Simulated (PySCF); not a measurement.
# C2H11BO2Si2: excited-state calculation

System: C2H11BO2Si2.
Method: TDDFT PBE0/def2-SVPD, vertical, gas phase, core orbitals frozen in the response (PySCF 2.14.0).

The geometry comes from this level: GFN2-xTB.

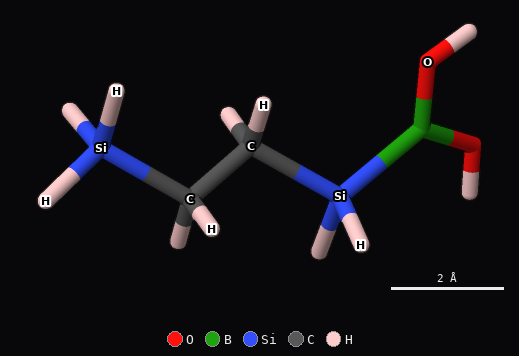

Figure 1. The input geometry (stick view, seen at a tilt). Bond lengths as drawn: B–O 1.35 to 1.37 Å, B–Si 1.97 Å, C–C 1.53 Å, C–H 1.09 Å, C–Si 1.90 to 1.91 Å, H–O 0.95 to 0.96 Å and H–Si 1.46 to 1.49 Å.

Results in brief:

- outcome: converged
- total energy: −836.322278 hartree
- HOMO: −7.63 eV
- LUMO: −0.34 eV
- dipole moment: 1.73 D
- mean polarisability: 104.56 a.u.
- lowest singlet excitation: 6.17 eV
- hardware: 1 CPU thread, shared host
- wall time: 58 s
- peak memory: 0.96 GiB

Input:
```
{"job": {"kind": "uv", "xc": "PBE0", "basis": "def2-SVPD", "nstates": 6, "ntriplets": 2}, "charge": 0, "multiplicity": 1}
O      2.878520    -0.333385    -1.368813
B      2.833942    -0.131348    -0.035723
O      3.993557    -0.374087     0.644348
Si     1.151761     0.515869     0.767933
C     -0.420661    -0.159738    -0.074007
C     -1.712543     0.414630     0.505602
Si    -3.265839    -0.295320    -0.326612
H      3.727883    -0.628233    -1.706212
H      3.992353    -0.242505     1.589909
H      1.033924     1.990032     0.770959
H      1.040977     0.176068     2.209639
H     -0.442941    -1.248993     0.010235
H     -0.375801     0.059024    -1.142934
H     -1.695105     1.501010     0.403384
H     -1.741137     0.215745     1.578514
H     -3.313613    -1.745934    -0.119820
H     -3.229550    -0.021120    -1.765775
H     -4.464486     0.314603     0.253438
```

The first line tells a small driver script what to run in PySCF; the rest is the geometry in Å.

Command:
```bash
OMP_NUM_THREADS=1 python <driver script> task.json out
```

What the program printed:
```
coarse grid: 15504 points
cycle   1  E = -836.0647739901  dE =  4.773e-01  |g| = 8.379e-01  |ddm| = 5.288e+00
cycle   2  E = -835.9064448705  dE =  1.583e-01  |g| = 1.230e+00  |ddm| = 2.021e+00
cycle   3  E = -836.2047860189  dE = -2.983e-01  |g| = 6.457e-02  |ddm| = 1.166e+00
cycle   4  E = -836.2055183292  dE = -7.323e-04  |g| = 3.005e-02  |ddm| = 1.284e-01
cycle   5  E = -836.2057403040  dE = -2.220e-04  |g| = 7.836e-03  |ddm| = 5.065e-02
cycle   6  E = -836.2057564567  dE = -1.615e-05  |g| = 2.000e-03  |ddm| = 1.366e-02
cycle   7  E = -836.2057575452  dE = -1.088e-06  |g| = 2.804e-04  |ddm| = 3.804e-03
final grid: 138984 points
cycle   8  E = -836.3222645079  dE = -3.751e-05  |g| = 7.529e-03  |ddm| = 9.146e-02
cycle   9  E = -836.3222527292  dE =  1.178e-05  |g| = 1.046e-02  |ddm| = 2.000e-02
cycle  10  E = -836.3222778413  dE = -2.511e-05  |g| = 5.360e-04  |ddm| = 1.137e-02
cycle  11  E = -836.3222779053  dE = -6.403e-08  |g| = 1.798e-04  |ddm| = 1.046e-03
cycle  12  E = -836.3222779108  dE = -5.517e-09  |g| = 8.170e-05  |ddm| = 2.751e-04
cycle  13  E = -836.3222779123  dE = -1.492e-09  |g| = 1.589e-05  |ddm| = 1.059e-04
cycle  14  E = -836.3222779124  dE = -5.093e-11  |g| = 6.561e-06  |ddm| = 2.762e-05
```

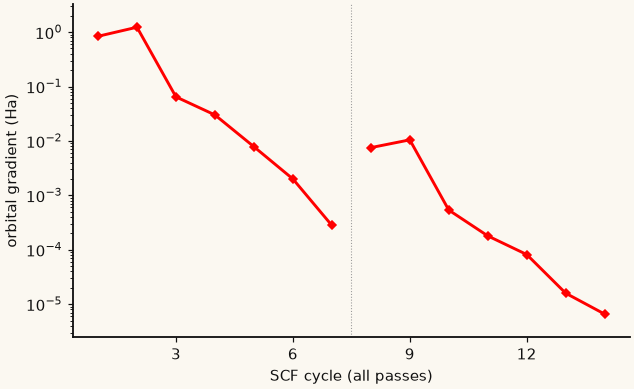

Figure 2. Convergence of the self-consistent field: orbital gradient against the SCF cycle. The dotted line marks the change from a coarse to the final integration grid. The first 7 cycles use a coarse grid, the final grid takes over at cycle 8, and the field converges after 14 cycles in all.

```
converged SCF energy = -836.3222779124

Static polarisability (au): isotropic 104.556, principal 84.774 96.894 132.000

Singlet excitations
state   eV       nm        f      main configurations
  1   6.1679    201.0   0.04754   H->L 0.96
  2   6.8140    182.0   0.06918   H->L+1 0.91
  3   6.9004    179.7   0.01772   H->L+2 0.81, H-1->L 0.10
  4   6.9962    177.2   0.02263   H-1->L 0.80, H->L+2 0.11
  5   7.4143    167.2   0.04052   H->L+3 0.84
  6   7.6036    163.1   0.02895   H-2->L 0.85

Triplet excitations (Tamm-Dancoff, eV): 5.3453 6.2757
```

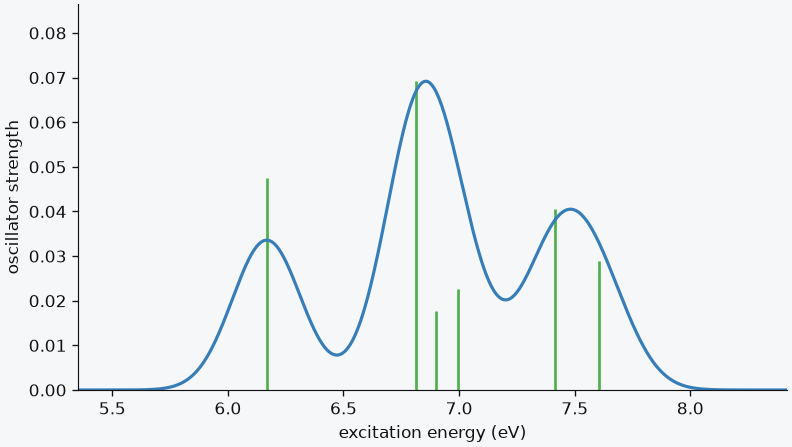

Figure 3. Computed excitations as sticks (degenerate states added up, dark ones marked on the axis), with a Gaussian envelope of 0.35 eV full width at half maximum, scaled to the tallest. Of the 6 states the lowest lies at 6.17 eV (f = 0.048); the strongest line is at 6.81 eV, or 182 nm (f = 0.069).

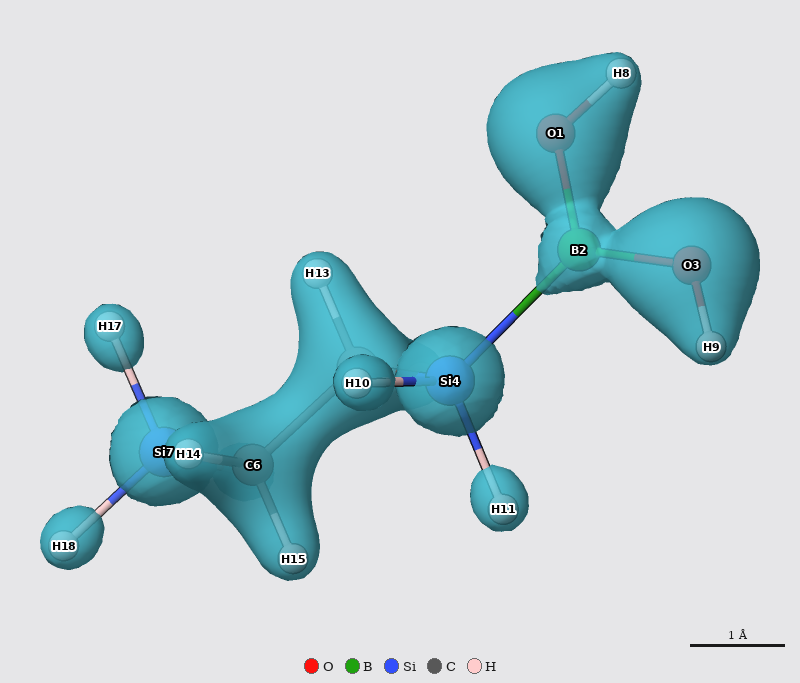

Figure 4. Isosurface of the electron density at 1 e/Å³ (cyan), seen at an oblique angle. At this value the surface falls into nine separate pieces. It is pinched off along the C–Si (1.90 Å) and Si–B (1.97 Å) contacts. On the grid the lowest density along these lines, outside the cores, is 1.6 e/Å³ (B–O, 1.35 Å), 1.6 e/Å³ (C–C, 1.53 Å), 0.77 e/Å³ (C–Si, 1.90 Å) and 0.77 e/Å³ (Si–B, 1.97 Å).

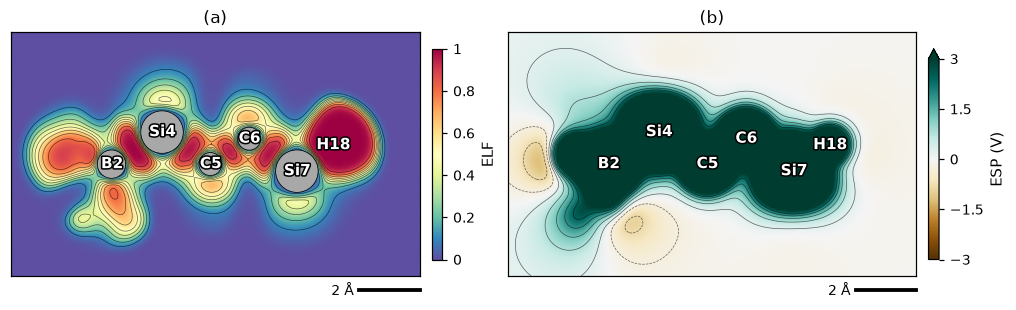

Figure 5. (a) ELF; (b) molecular electrostatic potential on the plane of atoms C5, C6 and Si7. Grey discs, where drawn, cover atomic cores. The section cuts through B, Si, C and H sites. Si–B (1.97 Å): the ELF peaks at about 1 between the atoms, which marks localised, shared-pair bonding. Si–H (1.46 Å): the ELF climbs to about 1 towards the hydrogen, as it does in any bond to H.

Hardware: one thread of Intel Xeon at 2.6 GHz. The machine was shared with other jobs.
